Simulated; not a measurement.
Si2H6: molecular dynamics (part 1 of 3)

The run: molecular dynamics of Si2H6. Method and program: RKS revPBE/def2-SVP.

It belongs to a series of runs on one base structure; here: dynamics from the last frame of an earlier run. Figures and captions count atoms from 1; the log counts them from 0 in places.

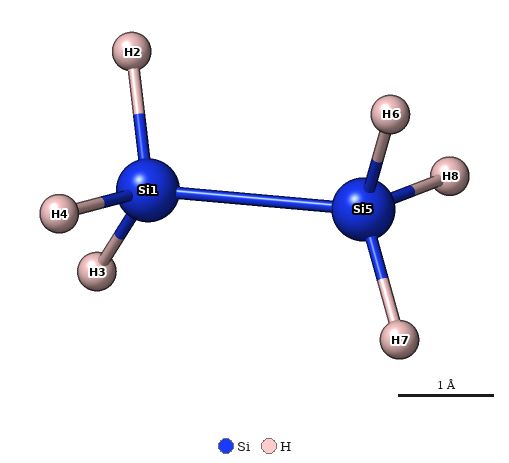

The starting structure (ball-and-stick view, seen at a tilt; atoms are numbered from 1 in the order of the input). Bond lengths as drawn: H–Si 1.49 to 1.52 Å and Si–Si 2.38 Å.

The input
```yaml
crystal:
  periodic: [false, false, false]
  atoms:
    - { symbol: Si, position_ang: [0.14599, 0.026394, 0.011129] }
    - { symbol: H, position_ang: [0.551503, -0.44652, 1.388696] }
    - { symbol: H, position_ang: [1.368795, 0.556951, -0.717684] }
    - { symbol: H, position_ang: [-0.715913, 1.228639, 0.2416] }
    - { symbol: Si, position_ang: [-1.115459, -1.769329, -0.905372] }
    - { symbol: H, position_ang: [-2.225681, -2.136257, 0.042951] }
    - { symbol: H, position_ang: [-1.658362, -1.495347, -2.264602] }
    - { symbol: H, position_ang: [-0.222119, -2.993597, -1.032686] }
basis:
  gaussian: { orbitals: def2-SVP }
hamiltonian:
  xc: revpbe
md:
  timestep: 1.0
  n_steps: 250
  ensemble: nvt_nose_hoover
  temperature: 1000.0
  initial_velocities: maxwell_boltzmann
  seed: 887644
  nose_hoover: { tau: 20.0, chain_length: 5 }
```

Run on 1 thread of Arm Neoverse V1, 24 GiB of memory available, shared host.

Run as:
```bash
dft run input.yaml --threads 1 --pin off --max-ram 2048MiB --backend cpu --events-out ev --progress --plain --runs-dir out
```

The program's output
```
Engine: dft, aarch64-unknown-linux-gnu
Functional definition: revPBE
  parameter kappa = 1.245
  parameter beta = 0.06672455060314922
  exchange = pbe_x(kappa = kappa, mu = beta*pi^2/3)
  correlation = pbe_c(beta = beta)
740 factors; their error is unknown
mean field evaluation 1: about -15843.3542 eV, gradient 1.4e1 eV
mean field evaluation 2: about -15844.0576 eV, gradient 6.1e0 eV
mean field evaluation 4: about -15844.2295 eV, gradient 3.2e-1 eV
mean field evaluation 8: about -15844.1619 eV, gradient 6.1e-3 eV
mean field -15844.16187860 eV, -582.2622094801 hartree, gradient 2.7e-5 eV, S^2 0.000000; 0 other end points of the search recorded, 0 dependent functions left out
the calculation of the forces begins
reference -15844.16192047 eV, -582.2622110187 hartree; 17, 17 occupied and 49, 49 virtual orbitals, 740 factors
md step     0: t =     0.00 fs  T =  1000.0 K  F+E_penalty+E_count = -15844.16187860 eV  E_kin = 0.775560 eV  conserved = -15843.38631861 eV  (21 SCF iters)
these checks for a lower state are left out or cut short: starts, cluster_reference, orbital_swaps, neighbouring_geometries, increment
740 factors; their error is unknown
mean field evaluation 16: about -15844.1127 eV, gradient 1.2e-1 eV
mean field -15844.11272913 eV, -582.2604032701 hartree, gradient 8.5e-6 eV, S^2 0.000000; 0 other end points of the search recorded, 0 dependent functions left out
the calculation of the forces begins
reference -15844.11277115 eV, -582.2604048145 hartree; 17, 17 occupied and 49, 49 virtual orbitals, 740 factors
md step     1: t =     1.00 fs  T =   938.3 K  F+E_penalty+E_count = -15844.11272913 eV  E_kin = 0.727715 eV  conserved = -15843.38504260 eV  (25 SCF iters)
[... from here on the SCF iterations and repeated set-up lines of each step are left out, up to the last step ...]
md step     2: t =     2.00 fs  T =   826.2 K  F+E_penalty+E_count = -15844.02369209 eV  E_kin = 0.640780 eV  conserved = -15843.38319361 eV  (25 SCF iters)
md step     3: t =     3.00 fs  T =   698.8 K  F+E_penalty+E_count = -15843.92277752 eV  E_kin = 0.541951 eV  conserved = -15843.38183910 eV  (25 SCF iters)
md step     4: t =     4.00 fs  T =   583.2 K  F+E_penalty+E_count = -15843.83125867 eV  E_kin = 0.452303 eV  conserved = -15843.38132823 eV  (25 SCF iters)
md step     5: t =     5.00 fs  T =   491.0 K  F+E_penalty+E_count = -15843.75778554 eV  E_kin = 0.380796 eV  conserved = -15843.38137458 eV  (25 SCF iters)
md step     6: t =     6.00 fs  T =   422.1 K  F+E_penalty+E_count = -15843.70197015 eV  E_kin = 0.327380 eV  conserved = -15843.38160922 eV  (25 SCF iters)
md step     7: t =     7.00 fs  T =   371.6 K  F+E_penalty+E_count = -15843.65984777 eV  E_kin = 0.288196 eV  conserved = -15843.38188934 eV  (26 SCF iters)
md step     8: t =     8.00 fs  T =   333.2 K  F+E_penalty+E_count = -15843.62656483 eV  E_kin = 0.258414 eV  conserved = -15843.38216014 eV  (27 SCF iters)
md step     9: t =     9.00 fs  T =   301.8 K  F+E_penalty+E_count = -15843.59791890 eV  E_kin = 0.234038 eV  conserved = -15843.38218306 eV  (26 SCF iters)
md step    10: t =    10.00 fs  T =   278.2 K  F+E_penalty+E_count = -15843.57424087 eV  E_kin = 0.215773 eV  conserved = -15843.38156778 eV  (26 SCF iters)
md step    11: t =    11.00 fs  T =   275.8 K  F+E_penalty+E_count = -15843.56568412 eV  E_kin = 0.213905 eV  conserved = -15843.38034938 eV  (26 SCF iters)
md step    12: t =    12.00 fs  T =   317.6 K  F+E_penalty+E_count = -15843.59053477 eV  E_kin = 0.246336 eV  conserved = -15843.37960846 eV  (26 SCF iters)
md step    13: t =    13.00 fs  T =   416.9 K  F+E_penalty+E_count = -15843.65895503 eV  E_kin = 0.323302 eV  conserved = -15843.38068865 eV  (25 SCF iters)
md step    14: t =    14.00 fs  T =   554.5 K  F+E_penalty+E_count = -15843.75419956 eV  E_kin = 0.430075 eV  conserved = -15843.38322576 eV  (25 SCF iters)
md step    15: t =    15.00 fs  T =   684.4 K  F+E_penalty+E_count = -15843.83757596 eV  E_kin = 0.530794 eV  conserved = -15843.38517176 eV  (25 SCF iters)
md step    16: t =    16.00 fs  T =   765.8 K  F+E_penalty+E_count = -15843.87695645 eV  E_kin = 0.593918 eV  conserved = -15843.38517196 eV  (23 SCF iters)
md step    17: t =    17.00 fs  T =   789.1 K  F+E_penalty+E_count = -15843.86726734 eV  E_kin = 0.611990 eV  conserved = -15843.38376663 eV  (25 SCF iters)
md step    18: t =    18.00 fs  T =   771.2 K  F+E_penalty+E_count = -15843.82479871 eV  E_kin = 0.598086 eV  conserved = -15843.38232440 eV  (25 SCF iters)
md step    19: t =    19.00 fs  T =   733.8 K  F+E_penalty+E_count = -15843.76835899 eV  E_kin = 0.569097 eV  conserved = -15843.38155289 eV  (25 SCF iters)
md step    20: t =    20.00 fs  T =   689.8 K  F+E_penalty+E_count = -15843.70823839 eV  E_kin = 0.534962 eV  conserved = -15843.38119987 eV  (25 SCF iters)
md step    21: t =    21.00 fs  T =   644.7 K  F+E_penalty+E_count = -15843.64855218 eV  E_kin = 0.499968 eV  conserved = -15843.38081483 eV  (26 SCF iters)
md step    22: t =    22.00 fs  T =   603.5 K  F+E_penalty+E_count = -15843.59330397 eV  E_kin = 0.468062 eV  conserved = -15843.38036337 eV  (25 SCF iters)
md step    23: t =    23.00 fs  T =   572.1 K  F+E_penalty+E_count = -15843.54715102 eV  E_kin = 0.443689 eV  conserved = -15843.38016104 eV  (26 SCF iters)
md step    24: t =    24.00 fs  T =   551.6 K  F+E_penalty+E_count = -15843.51108085 eV  E_kin = 0.427781 eV  conserved = -15843.38048493 eV  (26 SCF iters)
md step    25: t =    25.00 fs  T =   533.8 K  F+E_penalty+E_count = -15843.47854627 eV  E_kin = 0.414004 eV  conserved = -15843.38120840 eV  (26 SCF iters)
md step    26: t =    26.00 fs  T =   504.5 K  F+E_penalty+E_count = -15843.43795406 eV  E_kin = 0.391292 eV  conserved = -15843.38150829 eV  (25 SCF iters)
md step    27: t =    27.00 fs  T =   460.1 K  F+E_penalty+E_count = -15843.38571088 eV  E_kin = 0.356807 eV  conserved = -15843.38009450 eV  (25 SCF iters)
md step    28: t =    28.00 fs  T =   429.9 K  F+E_penalty+E_count = -15843.34464536 eV  E_kin = 0.333392 eV  conserved = -15843.37693616 eV  (25 SCF iters)
md step    29: t =    29.00 fs  T =   472.3 K  F+E_penalty+E_count = -15843.36167648 eV  E_kin = 0.366289 eV  conserved = -15843.37506737 eV  (25 SCF iters)
md step    30: t =    30.00 fs  T =   621.1 K  F+E_penalty+E_count = -15843.46340564 eV  E_kin = 0.481676 eV  conserved = -15843.37732975 eV  (25 SCF iters)
md step    31: t =    31.00 fs  T =   838.6 K  F+E_penalty+E_count = -15843.61674726 eV  E_kin = 0.650349 eV  conserved = -15843.38147699 eV  (25 SCF iters)
md step    32: t =    32.00 fs  T =  1046.6 K  F+E_penalty+E_count = -15843.75795117 eV  E_kin = 0.811711 eV  conserved = -15843.38365022 eV  (25 SCF iters)
md step    33: t =    33.00 fs  T =  1191.4 K  F+E_penalty+E_count = -15843.84730628 eV  E_kin = 0.923983 eV  conserved = -15843.38345995 eV  (25 SCF iters)
md step    34: t =    34.00 fs  T =  1261.9 K  F+E_penalty+E_count = -15843.88028306 eV  E_kin = 0.978654 eV  conserved = -15843.38246860 eV  (25 SCF iters)
md step    35: t =    35.00 fs  T =  1269.9 K  F+E_penalty+E_count = -15843.86813050 eV  E_kin = 0.984862 eV  conserved = -15843.38145942 eV  (24 SCF iters)
md step    36: t =    36.00 fs  T =  1233.8 K  F+E_penalty+E_count = -15843.82533122 eV  E_kin = 0.956908 eV  conserved = -15843.38038535 eV  (25 SCF iters)
md step    37: t =    37.00 fs  T =  1175.5 K  F+E_penalty+E_count = -15843.76831864 eV  E_kin = 0.911661 eV  conserved = -15843.37927730 eV  (25 SCF iters)
md step    38: t =    38.00 fs  T =  1117.2 K  F+E_penalty+E_count = -15843.71404899 eV  E_kin = 0.866480 eV  conserved = -15843.37848413 eV  (25 SCF iters)
md step    39: t =    39.00 fs  T =  1074.9 K  F+E_penalty+E_count = -15843.67450943 eV  E_kin = 0.833683 eV  conserved = -15843.37841312 eV  (25 SCF iters)
md step    40: t =    40.00 fs  T =  1049.9 K  F+E_penalty+E_count = -15843.65039935 eV  E_kin = 0.814284 eV  conserved = -15843.37930332 eV  (26 SCF iters)
md step    41: t =    41.00 fs  T =  1024.6 K  F+E_penalty+E_count = -15843.62760138 eV  E_kin = 0.794614 eV  conserved = -15843.38104122 eV  (25 SCF iters)
md step    42: t =    42.00 fs  T =   965.9 K  F+E_penalty+E_count = -15843.57963602 eV  E_kin = 0.749133 eV  conserved = -15843.38285007 eV  (26 SCF iters)
md step    43: t =    43.00 fs  T =   842.9 K  F+E_penalty+E_count = -15843.48062966 eV  E_kin = 0.653741 eV  conserved = -15843.38306547 eV  (25 SCF iters)
md step    44: t =    44.00 fs  T =   657.3 K  F+E_penalty+E_count = -15843.33033476 eV  E_kin = 0.509798 eV  conserved = -15843.38019897 eV  (25 SCF iters)
md step    45: t =    45.00 fs  T =   465.2 K  F+E_penalty+E_count = -15843.17356938 eV  E_kin = 0.360782 eV  conserved = -15843.37567067 eV  (25 SCF iters)
md step    46: t =    46.00 fs  T =   347.8 K  F+E_penalty+E_count = -15843.07743058 eV  E_kin = 0.269704 eV  conserved = -15843.37367870 eV  (25 SCF iters)
md step    47: t =    47.00 fs  T =   344.7 K  F+E_penalty+E_count = -15843.07326005 eV  E_kin = 0.267313 eV  conserved = -15843.37531406 eV  (25 SCF iters)
md step    48: t =    48.00 fs  T =   433.6 K  F+E_penalty+E_count = -15843.13966922 eV  E_kin = 0.336258 eV  conserved = -15843.37751502 eV  (26 SCF iters)
md step    49: t =    49.00 fs  T =   572.1 K  F+E_penalty+E_count = -15843.24128567 eV  E_kin = 0.443700 eV  conserved = -15843.37877635 eV  (25 SCF iters)
md step    50: t =    50.00 fs  T =   727.9 K  F+E_penalty+E_count = -15843.35294243 eV  E_kin = 0.564500 eV  conserved = -15843.37969812 eV  (26 SCF iters)
md step    51: t =    51.00 fs  T =   876.5 K  F+E_penalty+E_count = -15843.45574393 eV  E_kin = 0.679813 eV  conserved = -15843.38026322 eV  (26 SCF iters)
md step    52: t =    52.00 fs  T =  1002.5 K  F+E_penalty+E_count = -15843.53761826 eV  E_kin = 0.777488 eV  conserved = -15843.38003232 eV  (26 SCF iters)
md step    53: t =    53.00 fs  T =  1105.0 K  F+E_penalty+E_count = -15843.59899382 eV  E_kin = 0.856964 eV  conserved = -15843.37919285 eV  (26 SCF iters)
md step    54: t =    54.00 fs  T =  1195.5 K  F+E_penalty+E_count = -15843.65020309 eV  E_kin = 0.927172 eV  conserved = -15843.37838064 eV  (24 SCF iters)
md step    55: t =    55.00 fs  T =  1286.5 K  F+E_penalty+E_count = -15843.70203433 eV  E_kin = 0.997755 eV  conserved = -15843.37812868 eV  (25 SCF iters)
md step    56: t =    56.00 fs  T =  1380.3 K  F+E_penalty+E_count = -15843.75710894 eV  E_kin = 1.070506 eV  conserved = -15843.37868673 eV  (25 SCF iters)
md step    57: t =    57.00 fs  T =  1463.1 K  F+E_penalty+E_count = -15843.80545775 eV  E_kin = 1.134745 eV  conserved = -15843.38002311 eV  (25 SCF iters)
md step    58: t =    58.00 fs  T =  1505.7 K  F+E_penalty+E_count = -15843.82491197 eV  E_kin = 1.167771 eV  conserved = -15843.38172036 eV  (25 SCF iters)
md step    59: t =    59.00 fs  T =  1472.8 K  F+E_penalty+E_count = -15843.78801897 eV  E_kin = 1.142219 eV  conserved = -15843.38279843 eV  (25 SCF iters)
md step    60: t =    60.00 fs  T =  1343.1 K  F+E_penalty+E_count = -15843.67742560 eV  E_kin = 1.041640 eV  conserved = -15843.38201014 eV  (25 SCF iters)
md step    61: t =    61.00 fs  T =  1131.8 K  F+E_penalty+E_count = -15843.50415865 eV  E_kin = 0.877775 eV  conserved = -15843.37912405 eV  (25 SCF iters)
md step    62: t =    62.00 fs  T =   892.6 K  F+E_penalty+E_count = -15843.31048371 eV  E_kin = 0.692227 eV  conserved = -15843.37581668 eV  (25 SCF iters)
md step    63: t =    63.00 fs  T =   688.6 K  F+E_penalty+E_count = -15843.14637845 eV  E_kin = 0.534046 eV  conserved = -15843.37397080 eV  (25 SCF iters)
md step    64: t =    64.00 fs  T =   559.4 K  F+E_penalty+E_count = -15843.04205804 eV  E_kin = 0.433840 eV  conserved = -15843.37382529 eV  (25 SCF iters)
md step    65: t =    65.00 fs  T =   511.0 K  F+E_penalty+E_count = -15843.00125424 eV  E_kin = 0.396342 eV  conserved = -15843.37486435 eV  (25 SCF iters)
md step    66: t =    66.00 fs  T =   524.2 K  F+E_penalty+E_count = -15843.00768801 eV  E_kin = 0.406523 eV  conserved = -15843.37635260 eV  (25 SCF iters)
md step    67: t =    67.00 fs  T =   569.7 K  F+E_penalty+E_count = -15843.03720076 eV  E_kin = 0.441808 eV  conserved = -15843.37720268 eV  (26 SCF iters)
md step    68: t =    68.00 fs  T =   628.7 K  F+E_penalty+E_count = -15843.07433800 eV  E_kin = 0.487608 eV  conserved = -15843.37690938 eV  (26 SCF iters)
md step    69: t =    69.00 fs  T =   703.0 K  F+E_penalty+E_count = -15843.12062185 eV  E_kin = 0.545257 eV  conserved = -15843.37595776 eV  (26 SCF iters)
md step    70: t =    70.00 fs  T =   808.1 K  F+E_penalty+E_count = -15843.18838912 eV  E_kin = 0.626719 eV  conserved = -15843.37514790 eV  (26 SCF iters)
md step    71: t =    71.00 fs  T =   958.4 K  F+E_penalty+E_count = -15843.28887559 eV  E_kin = 0.743280 eV  conserved = -15843.37504063 eV  (25 SCF iters)
md step    72: t =    72.00 fs  T =  1155.3 K  F+E_penalty+E_count = -15843.42291350 eV  E_kin = 0.896028 eV  conserved = -15843.37591804 eV  (26 SCF iters)
md step    73: t =    73.00 fs  T =  1379.8 K  F+E_penalty+E_count = -15843.57578723 eV  E_kin = 1.070104 eV  conserved = -15843.37783353 eV  (24 SCF iters)
md step    74: t =    74.00 fs  T =  1590.3 K  F+E_penalty+E_count = -15843.71625321 eV  E_kin = 1.233376 eV  conserved = -15843.38041254 eV  (26 SCF iters)
md step    75: t =    75.00 fs  T =  1731.7 K  F+E_penalty+E_count = -15843.80285121 eV  E_kin = 1.343007 eV  conserved = -15843.38255401 eV  (25 SCF iters)
md step    76: t =    76.00 fs  T =  1757.9 K  F+E_penalty+E_count = -15843.80126759 eV  E_kin = 1.363353 eV  conserved = -15843.38274627 eV  (25 SCF iters)
md step    77: t =    77.00 fs  T =  1661.0 K  F+E_penalty+E_count = -15843.70674214 eV  E_kin = 1.288216 eV  conserved = -15843.38057344 eV  (25 SCF iters)
md step    78: t =    78.00 fs  T =  1478.6 K  F+E_penalty+E_count = -15843.55015063 eV  E_kin = 1.146780 eV  conserved = -15843.37761923 eV  (26 SCF iters)
md step    79: t =    79.00 fs  T =  1268.2 K  F+E_penalty+E_count = -15843.37647438 eV  E_kin = 0.983555 eV  conserved = -15843.37555635 eV  (25 SCF iters)
md step    80: t =    80.00 fs  T =  1074.8 K  F+E_penalty+E_count = -15843.21960240 eV  E_kin = 0.833594 eV  conserved = -15843.37474923 eV  (25 SCF iters)
md step    81: t =    81.00 fs  T =   917.9 K  F+E_penalty+E_count = -15843.09316199 eV  E_kin = 0.711855 eV  conserved = -15843.37508628 eV  (26 SCF iters)
md step    82: t =    82.00 fs  T =   792.3 K  F+E_penalty+E_count = -15842.99167548 eV  E_kin = 0.614465 eV  conserved = -15843.37572865 eV  (26 SCF iters)
md step    83: t =    83.00 fs  T =   685.8 K  F+E_penalty+E_count = -15842.90390980 eV  E_kin = 0.531864 eV  conserved = -15843.37542146 eV  (26 SCF iters)
md step    84: t =    84.00 fs  T =   601.4 K  F+E_penalty+E_count = -15842.83179488 eV  E_kin = 0.466424 eV  conserved = -15843.37395717 eV  (26 SCF iters)
md step    85: t =    85.00 fs  T =   563.7 K  F+E_penalty+E_count = -15842.79492755 eV  E_kin = 0.437202 eV  conserved = -15843.37217065 eV  (26 SCF iters)
md step    86: t =    86.00 fs  T =   605.8 K  F+E_penalty+E_count = -15842.81921231 eV  E_kin = 0.469852 eV  conserved = -15843.37100594 eV  (26 SCF iters)
md step    87: t =    87.00 fs  T =   751.6 K  F+E_penalty+E_count = -15842.92242233 eV  E_kin = 0.582901 eV  conserved = -15843.37103784 eV  (26 SCF iters)
md step    88: t =    88.00 fs  T =  1003.0 K  F+E_penalty+E_count = -15843.10452438 eV  E_kin = 0.777907 eV  conserved = -15843.37245529 eV  (25 SCF iters)
md step    89: t =    89.00 fs  T =  1334.2 K  F+E_penalty+E_count = -15843.34386039 eV  E_kin = 1.034719 eV  conserved = -15843.37512002 eV  (26 SCF iters)
md step    90: t =    90.00 fs  T =  1691.5 K  F+E_penalty+E_count = -15843.59873996 eV  E_kin = 1.311821 eV  conserved = -15843.37853838 eV  (25 SCF iters)
md step    91: t =    91.00 fs  T =  2003.0 K  F+E_penalty+E_count = -15843.81521130 eV  E_kin = 1.553416 eV  conserved = -15843.38170347 eV  (25 SCF iters)
md step    92: t =    92.00 fs  T =  2199.6 K  F+E_penalty+E_count = -15843.94309502 eV  E_kin = 1.705897 eV  conserved = -15843.38320805 eV  (22 SCF iters)
md step    93: t =    93.00 fs  T =  2244.0 K  F+E_penalty+E_count = -15843.95748383 eV  E_kin = 1.740338 eV  conserved = -15843.38228377 eV  (25 SCF iters)
md step    94: t =    94.00 fs  T =  2147.0 K  F+E_penalty+E_count = -15843.87029020 eV  E_kin = 1.665130 eV  conserved = -15843.37986542 eV  (25 SCF iters)
md step    95: t =    95.00 fs  T =  1953.2 K  F+E_penalty+E_count = -15843.71752150 eV  E_kin = 1.514829 eV  conserved = -15843.37769052 eV  (25 SCF iters)
md step    96: t =    96.00 fs  T =  1708.8 K  F+E_penalty+E_count = -15843.53371789 eV  E_kin = 1.325280 eV  conserved = -15843.37670515 eV  (25 SCF iters)
md step    97: t =    97.00 fs  T =  1440.3 K  F+E_penalty+E_count = -15843.33623630 eV  E_kin = 1.117058 eV  conserved = -15843.37661902 eV  (25 SCF iters)
md step    98: t =    98.00 fs  T =  1157.3 K  F+E_penalty+E_count = -15843.12852507 eV  E_kin = 0.897579 eV  conserved = -15843.37629181 eV  (25 SCF iters)
md step    99: t =    99.00 fs  T =   871.4 K  F+E_penalty+E_count = -15842.91646216 eV  E_kin = 0.675789 eV  conserved = -15843.37499483 eV  (26 SCF iters)
md step   100: t =   100.00 fs  T =   609.2 K  F+E_penalty+E_count = -15842.71962049 eV  E_kin = 0.472437 eV  conserved = -15843.37302145 eV  (26 SCF iters)
md step   101: t =   101.00 fs  T =   408.7 K  F+E_penalty+E_count = -15842.56789574 eV  E_kin = 0.316998 eV  conserved = -15843.37109193 eV  (26 SCF iters)
md step   102: t =   102.00 fs  T =   306.6 K  F+E_penalty+E_count = -15842.49092749 eV  E_kin = 0.237799 eV  conserved = -15843.36979848 eV  (25 SCF iters)
md step   103: t =   103.00 fs  T =   326.5 K  F+E_penalty+E_count = -15842.50864019 eV  E_kin = 0.253214 eV  conserved = -15843.36956094 eV  (27 SCF iters)
md step   104: t =   104.00 fs  T =   471.3 K  F+E_penalty+E_count = -15842.62445346 eV  E_kin = 0.365521 eV  conserved = -15843.37064812 eV  (25 SCF iters)
md step   105: t =   105.00 fs  T =   718.5 K  F+E_penalty+E_count = -15842.82127204 eV  E_kin = 0.557246 eV  conserved = -15843.37301368 eV  (26 SCF iters)
```

The revPBE/def2-SVP dynamics run behind this (8 atoms in its input) took 5.7 min of wall time on one thread of Arm Neoverse V1. The machine was shared with other jobs. The program was a development build.
